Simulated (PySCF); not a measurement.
# C5H8NOSi (doublet): what the fields show

```xyz
16

N    -0.2188    3.3078    0.9165
C    -0.1056    2.2932    0.3961
C     0.0404    1.0165   -0.2173
C    -1.3043    0.2843   -0.3269
C    -1.0380   -1.1987   -0.6102
C     0.1859   -1.6226    0.1059
Si    1.1388   -0.2013    0.8091
O     2.7409   -0.1306    0.5447
H     0.4665    1.1699   -1.2149
H    -1.8253    0.3764    0.6287
H    -1.9397    0.7253   -1.0979
H    -1.9021   -1.8148   -0.3389
H    -0.8934   -1.3491   -1.6901
H     0.4075   -2.6753    0.1597
H     1.0977    0.0731    2.2375
H     3.1419   -0.2452   -0.3133
```

Geometry: GFN2-xTB.

The calculation used PySCF 2.14.0, density-fitted response routines, UKS B3LYP, pcH-1 on C H N O Si, non-relativistic, mean-field spin-orbit, GIAO.

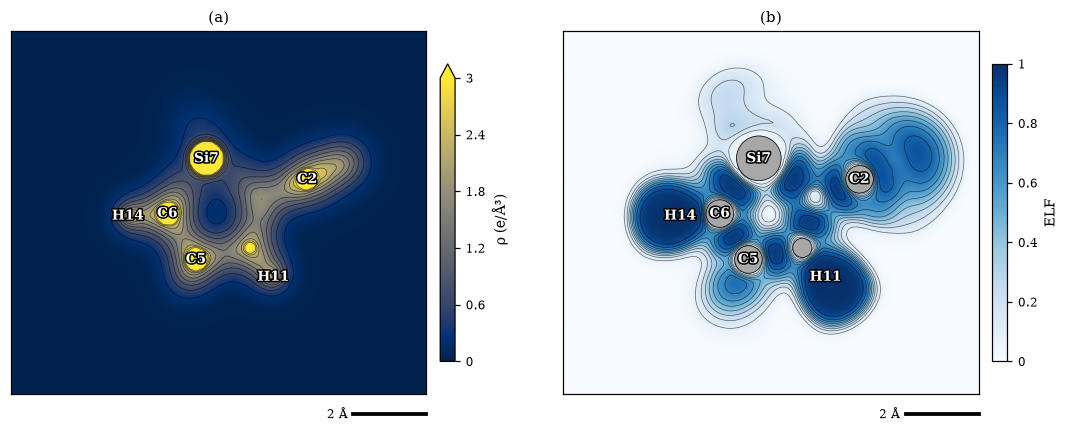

Figure 1. (a) electron density; (b) electron localisation function on the plane of atoms C5, C6 and Si7. Grey discs cover the atomic cores in the ELF map.

What do the fields say about this system?

The plane passes through C, Si and H nuclei. C–Si (1.85 Å): ρ at the midpoint is about 0.99 e/Å³; the ELF peaks at about 0.95 between the atoms: a shared electron pair. C–C (1.48 Å): ρ at the midpoint is about 1.8 e/Å³; the ELF peaks at about 0.95 between the atoms: a shared electron pair. The ELF also peaks beside N1, away from the bonds: non-bonding electrons, paired or unpaired.

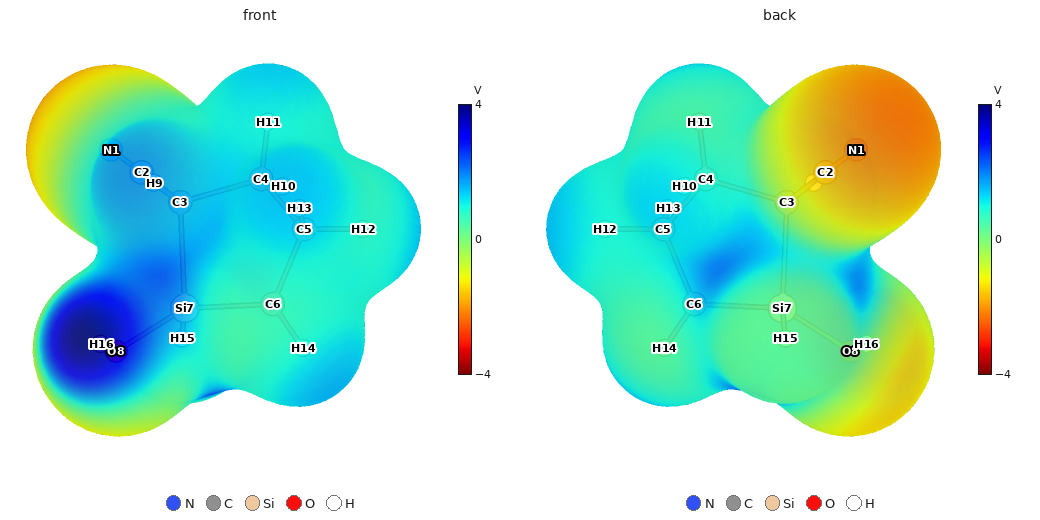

Figure 2. The electrostatic potential painted on the density surface at 0.004 e/bohr³, seen from the front and from behind; red is negative and blue positive.

Where is the surface potential most negative and most positive?

The most negative region (about −2.4 V) lies over N1, the most positive (about +3.7 V) over H16. N1 is a likely acceptor of a hydrogen bond.

Cost: the PySCF run behind this (16 atoms in its input) took 88 s on one thread of Arm Neoverse V2, with a peak memory of 0.97 GiB. The host was shared with other jobs, which can slow a run.
